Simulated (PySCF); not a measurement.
**C₂H₆AsGa: core binding energies at several levels of theory**

How much do the core binding energies of C₂H₆AsGa (`C#[C][GaH2-][AsH3+]`) depend on the level of theory, and what does each level cost?

Programs: PySCF 2.14.0, with density-fitted response routines of our own. Each step states its level of theory. These are calculated values for one molecule in the gas phase, unless marked as measured. Atoms are numbered from 0 throughout.

**1. The starting structure**

10 atoms, charge 0, multiplicity 1; geometry from: GFN2-xTB. The atoms were then displaced at random by about 0.01 Å, so the start is not that level's minimum.

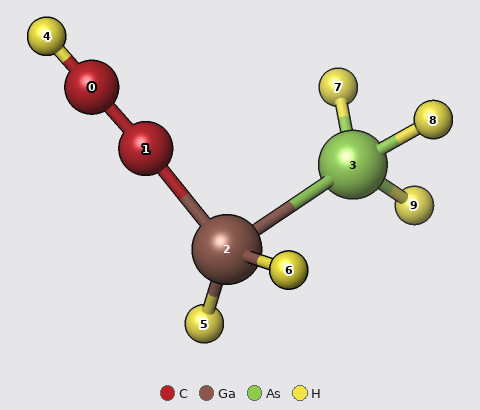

As it starts; carbon red, gallium brown, arsenic green, hydrogen yellow, atoms numbered; sticks join atoms by distance.

**2. Relaxing the molecule at PBE0-D3(BJ)/def2-SVP**

The job: settings as JSON, then the geometry in Å.

```
{"job": {"xc": "PBE0", "basis": "def2-SVP", "d3": "d3bj", "grid": 1, "shake": 0.01, "kind": "geom"}, "charge": 0, "multiplicity": 1}
C      2.639480    -1.076110    -0.572140
C      1.811660    -0.177790    -0.352770
Ga     0.571490     1.309230    -0.027170
As    -1.685760    -0.220550     0.274740
H      3.308390    -1.830380    -0.782810
H      0.085890     2.150200    -1.237570
H      0.545630     1.927770     1.411900
H     -1.923960    -1.574540    -0.306990
H     -2.181790    -0.696470     1.634530
H     -3.120610     0.167730    -0.062770
```

On the command line:

```
OMP_NUM_THREADS=1 python probes_run.py task.json out
```

One launch serves the whole session: the jobs run in the order shown.

Output:

```text
step   0  E = -4239.24805596  max force = 0.057762
step   1  E = -4239.25412269  max force = 0.007540
step   2  E = -4239.25500271  max force = 0.003706
step   3  E = -4239.25535409  max force = 0.001710
step   4  E = -4239.25540960  max force = 0.001007
step   5  E = -4239.25549439  max force = 0.001525
step   6  E = -4239.25554068  max force = 0.002132
step   7  E = -4239.25565095  max force = 0.002744
step   8  E = -4239.25574896  max force = 0.002019
step   9  E = -4239.25590599  max force = 0.001035
step  10  E = -4239.25597056  max force = 0.001685
step  11  E = -4239.25609732  max force = 0.001901
step  12  E = -4239.25615610  max force = 0.001251
step  13  E = -4239.25618597  max force = 0.000581
step  14  E = -4239.25619639  max force = 0.000292
optimisation converged
```

It took 1.7 min on 1 thread of Arm Neoverse V2, shared host; peak memory 0.51 GiB.

The steps of the relaxation:

```tsv
step	energy from step 0 (eV)	largest force component (eV/Å)
0	0.0000	2.9702
1	-0.1651	0.3877
2	-0.1890	0.1906
3	-0.1986	0.0879
4	-0.2001	0.0518
5	-0.2024	0.0784
6	-0.2037	0.1096
7	-0.2067	0.1411
8	-0.2093	0.1038
9	-0.2136	0.0532
10	-0.2154	0.0866
11	-0.2188	0.0978
12	-0.2204	0.0643
13	-0.2212	0.0299
14	-0.2215	0.0150
```

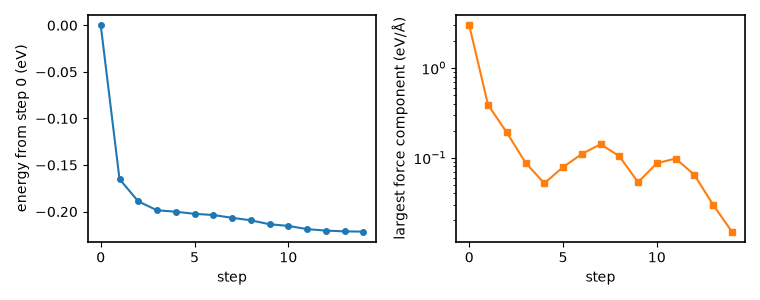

Energy and largest force along the relaxation.

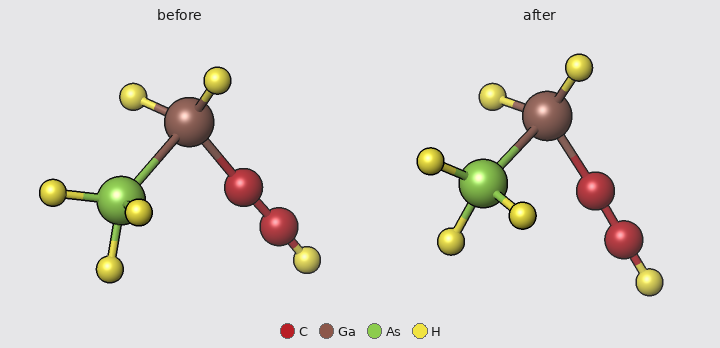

The geometry before (left) and after (right).

Close pairs (by a distance rule), those that changed most:

```tsv
bond	before (Å)	after (Å)	change (Å)
Ga2–As3	2.743	2.637	-0.107
C0–H4	1.030	1.076	+0.046
C0–C1	1.241	1.221	-0.020
C1–Ga2	1.963	1.946	-0.018
As3–H7	1.493	1.509	+0.017
Ga2–H5	1.552	1.568	+0.016
As3–H8	1.524	1.510	-0.014
As3–H9	1.524	1.514	-0.010
```

The final coordinates are the input of the step that follows.

```tsv
at the end point	value
point group (found at 0.08 Å tolerance)	Cs
rotational constants (GHz, main isotopes)	3.586, 1.492, 1.083
dipole moment (D)	3.81
```

**3. X-ray photoelectron lines: SCAN, X2C**

The job: settings as JSON, then the geometry in Å.

```
{"job": {"kind": "xps"}, "charge": 0, "multiplicity": 1}
C      2.118838    -1.452556    -0.417403
C      1.594366    -0.353406    -0.327986
Ga     0.658871     1.345300    -0.166934
As    -1.564613     0.013947     0.319722
H      2.598376    -2.412143    -0.497386
H      0.254743     2.067670    -1.498860
H      0.805339     2.110187     1.194714
H     -1.973433    -1.000121    -0.720835
H     -1.502981    -0.926445     1.499362
H     -2.939267     0.586481     0.594459
```

Level: delta-SCF UKS SCAN, pcX-2 on the ionised atom, pcseg-1 elsewhere, spin-free X2C.

Output:

```text
ground state, core basis on atom 0 (C), 143 functions
  cycle   1  E = -4274.77796694  |g| = 4.57e-01
  cycle   2  E = -4274.70871759  |g| = 6.40e-01
  cycle   3  E = -4274.82874703  |g| = 1.83e-01
  cycle   4  E = -4274.83615756  |g| = 7.73e-02
  cycle   5  E = -4274.83779723  |g| = 1.42e-02
  cycle   6  E = -4274.83787274  |g| = 2.29e-03
  cycle   7  E = -4274.83787260  |g| = 7.29e-04
  cycle   8  E = -4274.83787323  |g| = 1.65e-04
  E(ground) = -4274.99942749 Eh
hole in C 1s of atom 0
  cycle   1  E = -4263.60776588  |g| = 1.50e+00
  cycle   2  E = -4260.95637237  |g| = 2.41e+00
  cycle   3  E = -4263.95891211  |g| = 5.52e-01
  cycle   4  E = -4263.99029749  |g| = 6.42e-01
  cycle   5  E = -4264.16531338  |g| = 2.35e-01
  cycle   6  E = -4264.19205866  |g| = 3.80e-02
  cycle   7  E = -4264.19323562  |g| = 1.45e-02
  cycle   8  E = -4264.19359864  |g| = 8.47e-03
  cycle   9  E = -4264.19378333  |g| = 5.72e-03
  cycle  10  E = -4264.19386750  |g| = 2.24e-03
  cycle  11  E = -4264.19387798  |g| = 8.56e-04
  cycle  12  E = -4264.19387667  |g| = 2.60e-04
  E(ion) = -4264.35423573 Eh   <S^2> = 0.8451   hole on atom = 1.000   binding energy = 289.670 eV
ground state, core basis on atom 1 (C), 143 functions
  cycle   1  E = -4274.83871333  |g| = 6.64e-02
  cycle   2  E = -4274.83624981  |g| = 1.02e-01
  cycle   3  E = -4274.83843138  |g| = 4.73e-02
  cycle   4  E = -4274.83903536  |g| = 5.09e-03
  cycle   5  E = -4274.83905065  |g| = 6.56e-04
  cycle   6  E = -4274.83905122  |g| = 1.89e-04
  E(ground) = -4275.00006868 Eh
hole in C 1s of atom 1
  cycle   1  E = -4263.61539607  |g| = 1.51e+00
  cycle   2  E = -4262.37898459  |g| = 2.05e+00
  cycle   3  E = -4263.93647044  |g| = 7.46e-01
  cycle   4  E = -4264.09661267  |g| = 4.24e-01
  cycle   5  E = -4264.18962209  |g| = 1.04e-01
  cycle   6  E = -4264.19819650  |g| = 2.42e-02
  cycle   7  E = -4264.19904139  |g| = 1.34e-02
  cycle   8  E = -4264.19948344  |g| = 9.28e-03
  cycle   9  E = -4264.19979508  |g| = 5.25e-03
  cycle  10  E = -4264.19986941  |g| = 2.89e-03
  cycle  11  E = -4264.19988087  |g| = 1.23e-03
  cycle  12  E = -4264.19988410  |g| = 3.71e-04
  E(ion) = -4264.35984409 Eh   <S^2> = 0.8756   hole on atom = 1.000   binding energy = 289.535 eV
```

Run time: 12 s. Hardware: 1 thread of Arm Neoverse V2, shared host; peak memory 0.42 GiB.

Binding energies by hole, beside the orbital energy of the ground state; the difference holds orbital relaxation and, for a density functional, its self-interaction error:

```tsv
hole	stands for	environment	ΔSCF (eV)	−ε (eV)	⟨S²⟩
C1s on C0	C0	terminal alkyne carbon	289.67	273.2	0.845
C1s on C1	C1	alkyne carbon	289.54 (doubtful)	273.0	0.876
```

Doubtful: the ion did not converge, its hole moved, or its ⟨S²⟩ is well above 0.75. Rows just under that mark are hardly safer.

**4. X-ray photoelectron lines: B3LYP, X2C**

Settings changed since step 3:

```diff
@@ -1,2 +1,2 @@
-{"job": {"kind": "xps"}, "charge": 0, "multiplicity": 1}
+{"job": {"kind": "xps", "xc": "B3LYP"}, "charge": 0, "multiplicity": 1}
 C      2.118838    -1.452556    -0.417403
```

Level: delta-SCF UKS B3LYP, pcX-2 on the ionised atom, pcseg-1 elsewhere, spin-free X2C.

Output:

```text
ground state, core basis on atom 0 (C), 143 functions
  cycle   1  E = -4274.74658225  |g| = 4.01e-01
  cycle   2  E = -4274.72195583  |g| = 4.88e-01
  cycle   3  E = -4274.79000269  |g| = 1.14e-01
  cycle   4  E = -4274.79258271  |g| = 5.69e-02
  cycle   5  E = -4274.79341728  |g| = 8.09e-03
  cycle   6  E = -4274.79343440  |g| = 1.42e-03
  cycle   7  E = -4274.79343857  |g| = 2.28e-04
  E(ground) = -4274.79991689 Eh
hole in C 1s of atom 0
  cycle   1  E = -4263.56615687  |g| = 1.51e+00
  cycle   2  E = -4262.04933880  |g| = 2.14e+00
  cycle   3  E = -4264.04916204  |g| = 3.62e-01
  cycle   4  E = -4264.12225866  |g| = 1.59e-01
  cycle   5  E = -4264.13537210  |g| = 1.14e-01
  cycle   6  E = -4264.14126382  |g| = 1.78e-02
  cycle   7  E = -4264.14149230  |g| = 6.56e-03
  cycle   8  E = -4264.14155735  |g| = 2.83e-03
  cycle   9  E = -4264.14158125  |g| = 1.73e-03
  cycle  10  E = -4264.14159118  |g| = 2.62e-04
  E(ion) = -4264.14802238 Eh   <S^2> = 0.7817   hole on atom = 1.000   binding energy = 289.853 eV
ground state, core basis on atom 1 (C), 143 functions
  cycle   1  E = -4274.79386061  |g| = 4.56e-02
  cycle   2  E = -4274.79339157  |g| = 4.77e-02
  cycle   3  E = -4274.79368800  |g| = 3.34e-02
  cycle   4  E = -4274.79397011  |g| = 4.60e-03
  cycle   5  E = -4274.79397590  |g| = 2.16e-04
  E(ground) = -4274.80047025 Eh
hole in C 1s of atom 1
  cycle   1  E = -4263.57504981  |g| = 1.51e+00
  cycle   2  E = -4262.53408740  |g| = 2.02e+00
  cycle   3  E = -4263.90067918  |g| = 7.41e-01
  cycle   4  E = -4264.10247877  |g| = 2.89e-01
  cycle   5  E = -4264.14693324  |g| = 3.93e-02
  cycle   6  E = -4264.14805836  |g| = 1.04e-02
  cycle   7  E = -4264.14820733  |g| = 4.77e-03
  cycle   8  E = -4264.14828015  |g| = 3.04e-03
  cycle   9  E = -4264.14831974  |g| = 9.90e-04
  cycle  10  E = -4264.14832208  |g| = 3.43e-04
  E(ion) = -4264.15472388 Eh   <S^2> = 0.7903   hole on atom = 1.000   binding energy = 289.686 eV
```

Run time: 18 s. Hardware: 1 thread of Arm Neoverse V2, shared host; peak memory 0.56 GiB.

Binding energies by hole, beside the orbital energy of the ground state; the difference holds orbital relaxation and, for a density functional, its self-interaction error:

```tsv
hole	stands for	environment	ΔSCF (eV)	−ε (eV)	⟨S²⟩
C1s on C0	C0	terminal alkyne carbon	289.85	276.6	0.782
C1s on C1	C1	alkyne carbon	289.69	276.4	0.790
```

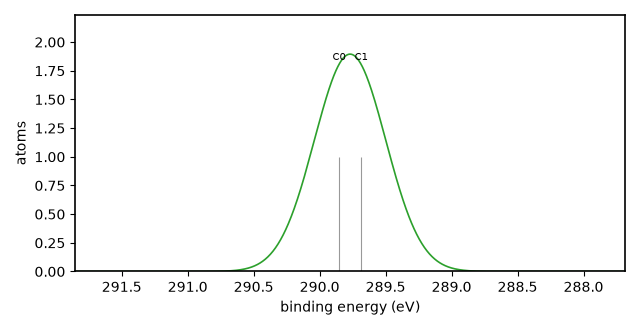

The C1s photoelectron lines, weighted by the number of atoms. Lines are broadened to a width of 0.60 eV (Gaussian).

**5. Core holes by ΔSCF: PBE0, X2C**

Settings changed since step 4:

```diff
@@ -1,2 +1,2 @@
-{"job": {"kind": "xps", "xc": "B3LYP"}, "charge": 0, "multiplicity": 1}
+{"job": {"kind": "xps", "xc": "PBE0"}, "charge": 0, "multiplicity": 1}
 C      2.118838    -1.452556    -0.417403
```

Level: delta-SCF UKS PBE0, pcX-2 on the ionised atom, pcseg-1 elsewhere, spin-free X2C.

Output:

```text
ground state, core basis on atom 0 (C), 143 functions
  cycle   1  E = -4274.00819276  |g| = 3.72e-01
  cycle   2  E = -4273.99934327  |g| = 4.07e-01
  cycle   3  E = -4274.04589767  |g| = 1.08e-01
  cycle   4  E = -4274.04836889  |g| = 4.70e-02
  cycle   5  E = -4274.04894124  |g| = 6.05e-03
  cycle   6  E = -4274.04895731  |g| = 1.14e-03
  cycle   7  E = -4274.04895774  |g| = 2.11e-04
  E(ground) = -4274.05490315 Eh
hole in C 1s of atom 0
  cycle   1  E = -4262.84149466  |g| = 1.51e+00
  cycle   2  E = -4261.73949512  |g| = 1.94e+00
  cycle   3  E = -4263.32886279  |g| = 3.84e-01
  cycle   4  E = -4263.40098859  |g| = 1.77e-01
  cycle   5  E = -4263.41395720  |g| = 7.57e-02
  cycle   6  E = -4263.41723553  |g| = 1.95e-02
  cycle   7  E = -4263.41749815  |g| = 6.13e-03
  cycle   8  E = -4263.41761265  |g| = 3.70e-03
  cycle   9  E = -4263.41767403  |g| = 1.91e-03
  cycle  10  E = -4263.41767891  |g| = 2.96e-04
  E(ion) = -4263.42358990 Eh   <S^2> = 0.7980   hole on atom = 1.000   binding energy = 289.293 eV
ground state, core basis on atom 1 (C), 143 functions
  cycle   1  E = -4274.05000986  |g| = 6.13e-02
  cycle   2  E = -4274.04952307  |g| = 4.88e-02
  cycle   3  E = -4274.04957854  |g| = 4.66e-02
  cycle   4  E = -4274.05013422  |g| = 1.58e-03
  cycle   5  E = -4274.05013573  |g| = 1.31e-04
  E(ground) = -4274.05608225 Eh
hole in C 1s of atom 1
  cycle   1  E = -4262.84873341  |g| = 1.51e+00
  cycle   2  E = -4261.98401353  |g| = 1.90e+00
  cycle   3  E = -4263.19708987  |g| = 7.07e-01
  cycle   4  E = -4263.38976759  |g| = 2.48e-01
  cycle   5  E = -4263.42240919  |g| = 3.13e-02
  cycle   6  E = -4263.42322885  |g| = 9.92e-03
  cycle   7  E = -4263.42343474  |g| = 6.04e-03
  cycle   8  E = -4263.42359369  |g| = 3.67e-03
  cycle   9  E = -4263.42366470  |g| = 1.13e-03
  cycle  10  E = -4263.42366684  |g| = 3.70e-04
  E(ion) = -4263.42952498 Eh   <S^2> = 0.8142   hole on atom = 1.000   binding energy = 289.163 eV
```

It took 19 s on 1 thread of Arm Neoverse V2, shared host; peak memory 0.6 GiB.

Binding energies by hole, beside the orbital energy of the ground state; the difference holds orbital relaxation and, for a density functional, its self-interaction error:

```tsv
hole	stands for	environment	ΔSCF (eV)	−ε (eV)	⟨S²⟩
C1s on C0	C0	terminal alkyne carbon	289.29	278.0	0.798
C1s on C1	C1	alkyne carbon	289.16	277.8	0.814
```

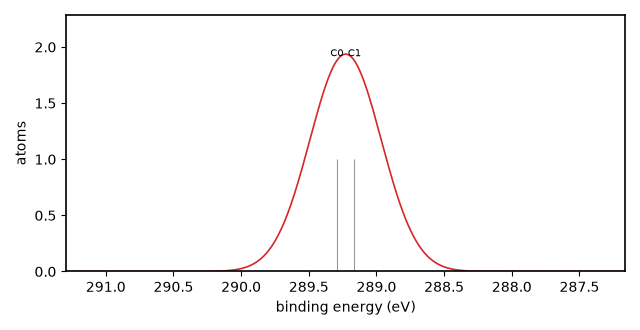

The C1s photoelectron lines, weighted by the number of atoms. Lines are broadened to a width of 0.60 eV (Gaussian).

**6. X-ray photoelectron lines: PBE, X2C**

Settings changed since step 5:

```diff
@@ -1,2 +1,2 @@
-{"job": {"kind": "xps", "xc": "PBE0"}, "charge": 0, "multiplicity": 1}
+{"job": {"kind": "xps", "xc": "PBE"}, "charge": 0, "multiplicity": 1}
 C      2.118838    -1.452556    -0.417403
```

Method: delta-SCF UKS PBE, pcX-2 on the ionised atom, pcseg-1 elsewhere, spin-free X2C.

Output:

```text
ground state, core basis on atom 0 (C), 143 functions
  cycle   1  E = -4273.88719734  |g| = 4.87e-01
  cycle   2  E = -4273.76977654  |g| = 7.69e-01
  cycle   3  E = -4273.94801434  |g| = 1.63e-01
  cycle   4  E = -4273.95165119  |g| = 1.22e-01
  cycle   5  E = -4273.95540345  |g| = 2.79e-02
  cycle   6  E = -4273.95564680  |g| = 4.43e-03
  cycle   7  E = -4273.95566142  |g| = 8.05e-04
  cycle   8  E = -4273.95566055  |g| = 2.07e-04
  E(ground) = -4273.96364402 Eh
hole in C 1s of atom 0
  cycle   1  E = -4262.76203487  |g| = 1.52e+00
  cycle   2  E = -4259.12958890  |g| = 2.68e+00
  cycle   3  E = -4262.95736477  |g| = 7.17e-01
  cycle   4  E = -4262.92539270  |g| = 9.42e-01
  cycle   5  E = -4263.29907324  |g| = 2.61e-01
  cycle   6  E = -4263.33798781  |g| = 4.86e-02
  cycle   7  E = -4263.33952631  |g| = 1.60e-02
  cycle   8  E = -4263.33971927  |g| = 4.36e-03
  cycle   9  E = -4263.33973744  |g| = 1.40e-03
  cycle  10  E = -4263.33974087  |g| = 6.20e-04
  cycle  11  E = -4263.33974146  |g| = 2.22e-04
  E(ion) = -4263.34767681 Eh   <S^2> = 0.7793   hole on atom = 1.000   binding energy = 288.875 eV
ground state, core basis on atom 1 (C), 143 functions
  cycle   1  E = -4273.95611891  |g| = 7.70e-02
  cycle   2  E = -4273.95413049  |g| = 9.16e-02
  cycle   3  E = -4273.95433753  |g| = 8.71e-02
  cycle   4  E = -4273.95630139  |g| = 9.54e-03
  cycle   5  E = -4273.95632966  |g| = 4.82e-04
  cycle   6  E = -4273.95633052  |g| = 2.03e-04
  E(ground) = -4273.96432627 Eh
hole in C 1s of atom 1
  cycle   1  E = -4262.76777777  |g| = 1.52e+00
  cycle   2  E = -4260.64343466  |g| = 2.42e+00
  cycle   3  E = -4263.23223593  |g| = 3.99e-01
  cycle   4  E = -4263.27889744  |g| = 2.88e-01
  cycle   5  E = -4263.31193393  |g| = 2.58e-01
  cycle   6  E = -4263.34296665  |g| = 4.33e-02
  cycle   7  E = -4263.34402085  |g| = 9.65e-03
  cycle   8  E = -4263.34410471  |g| = 3.55e-03
  cycle   9  E = -4263.34412075  |g| = 1.67e-03
  cycle  10  E = -4263.34412666  |g| = 8.34e-04
  cycle  11  E = -4263.34412827  |g| = 1.77e-04
  E(ion) = -4263.35200946 Eh   <S^2> = 0.7867   hole on atom = 1.000   binding energy = 288.776 eV
```

Wall time 8.4 s (1 thread of Arm Neoverse V2, shared host); peak memory 0.42 GiB.

Binding energies by hole, beside the orbital energy of the ground state; the difference holds orbital relaxation and, for a density functional, its self-interaction error:

```tsv
hole	stands for	environment	ΔSCF (eV)	−ε (eV)	⟨S²⟩
C1s on C0	C0	terminal alkyne carbon	288.88	268.7	0.779
C1s on C1	C1	alkyne carbon	288.78	268.6	0.787
```

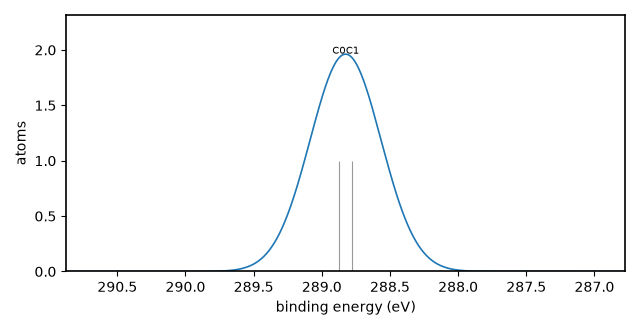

The C1s photoelectron lines, weighted by the number of atoms. Lines are broadened to a width of 0.60 eV (Gaussian).

**7. Core holes by ΔSCF: HF, X2C**

Settings changed since step 6:

```diff
@@ -1,2 +1,2 @@
-{"job": {"kind": "xps", "xc": "PBE"}, "charge": 0, "multiplicity": 1}
+{"job": {"kind": "xps", "xc": "HF"}, "charge": 0, "multiplicity": 1}
 C      2.118838    -1.452556    -0.417403
```

With the program's defaults for keys left out, this is: delta-SCF UKS HF, pcX-2 on the ionised atom, pcseg-1 elsewhere, spin-free X2C.

Output:

```text
ground state, core basis on atom 0 (C), 143 functions
  cycle   1  E = -4270.68944806  |g| = 3.26e-01
  cycle   2  E = -4270.73683411  |g| = 1.02e-01
  cycle   3  E = -4270.74075218  |g| = 5.74e-02
  cycle   4  E = -4270.74171691  |g| = 1.43e-02
  cycle   5  E = -4270.74178029  |g| = 2.80e-03
  cycle   6  E = -4270.74178446  |g| = 8.69e-04
  cycle   7  E = -4270.74178520  |g| = 3.84e-04
  E(ground) = -4270.74178520 Eh
hole in C 1s of atom 0
  cycle   1  E = -4259.51908917  |g| = 1.49e+00
  cycle   2  E = -4259.76911804  |g| = 9.62e-01
  cycle   3  E = -4260.07501190  |g| = 2.04e-01
  cycle   4  E = -4260.09352610  |g| = 5.49e-02
  cycle   5  E = -4260.09590441  |g| = 2.67e-02
  cycle   6  E = -4260.09825205  |g| = 2.34e-02
  cycle   7  E = -4260.10226029  |g| = 1.92e-02
  cycle   8  E = -4260.10612277  |g| = 1.24e-02
  cycle   9  E = -4260.10613939  |g| = 5.95e-03
  cycle  10  E = -4260.10628188  |g| = 7.12e-04
  cycle  11  E = -4260.10628236  |g| = 4.72e-04
  E(ion) = -4260.10628236 Eh   <S^2> = 1.1574   hole on atom = 1.000   binding energy = 289.407 eV
ground state, core basis on atom 1 (C), 143 functions
  cycle   1  E = -4270.74431334  |g| = 2.76e-02
  cycle   2  E = -4270.74439111  |g| = 8.33e-03
  cycle   3  E = -4270.74440230  |g| = 5.63e-03
  cycle   4  E = -4270.74440989  |g| = 2.99e-04
  E(ground) = -4270.74440989 Eh
hole in C 1s of atom 1
  cycle   1  E = -4259.53588342  |g| = 1.49e+00
  cycle   2  E = -4259.72647103  |g| = 1.02e+00
  cycle   3  E = -4260.08238633  |g| = 2.36e-01
  cycle   4  E = -4260.10637619  |g| = 5.10e-02
  cycle   5  E = -4260.10869789  |g| = 2.75e-02
  cycle   6  E = -4260.11112452  |g| = 2.59e-02
  cycle   7  E = -4260.11487395  |g| = 2.43e-02
  cycle   8  E = -4260.12295883  |g| = 2.14e-02
  cycle   9  E = -4260.12292264  |g| = 9.25e-03
  cycle  10  E = -4260.12342899  |g| = 2.16e-03
  cycle  11  E = -4260.12342480  |g| = 2.02e-03
  cycle  12  E = -4260.12344313  |g| = 5.53e-04
  cycle  13  E = -4260.12344466  |g| = 6.49e-05
  E(ion) = -4260.12344466 Eh   <S^2> = 1.2930   hole on atom = 1.000   binding energy = 289.011 eV
```

Wall time 15 s (1 thread of Arm Neoverse V2, shared host); peak memory 0.5 GiB.

The holes in one table. −ε is the ground-state orbital energy:

```tsv
hole	stands for	environment	ΔSCF (eV)	−ε (eV)	⟨S²⟩
C1s on C0	C0	terminal alkyne carbon	289.41 (doubtful)	305.4	1.157
C1s on C1	C1	alkyne carbon	289.01 (doubtful)	305.0	1.293
```

Doubtful: the ion did not converge, its hole moved, or its ⟨S²⟩ is well above 0.75.

(Continued in part 2 of 2.)
